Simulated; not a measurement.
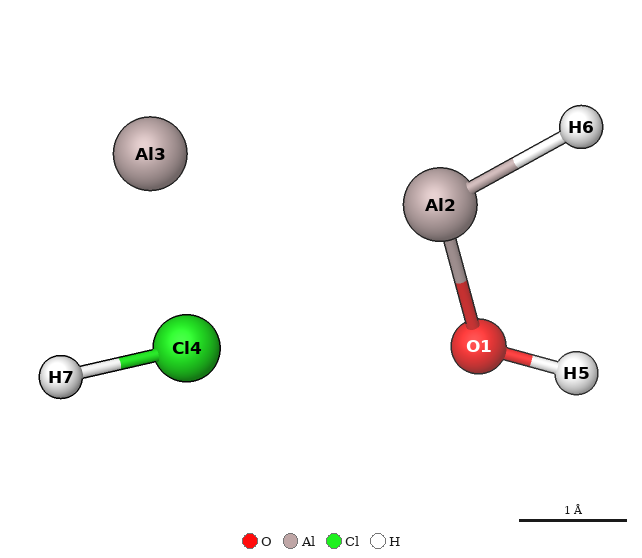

Numbered structure. The geometry was computed by an optimisation with PBE-D4/def2-SVP. No frequency run is at hand to confirm it as a minimum.

What are the angles Al2–O1–H5, O1–Al2–H6?

| angle | degrees |
| --- | --- |
| Al2–O1–H5 | 120.5 |
| O1–Al2–H6 | 113.7 |

Time and hardware: the run behind this (7 atoms in its input) took 22 s on 2 threads of Arm Neoverse V2. The host was shared, and the program was a development build.
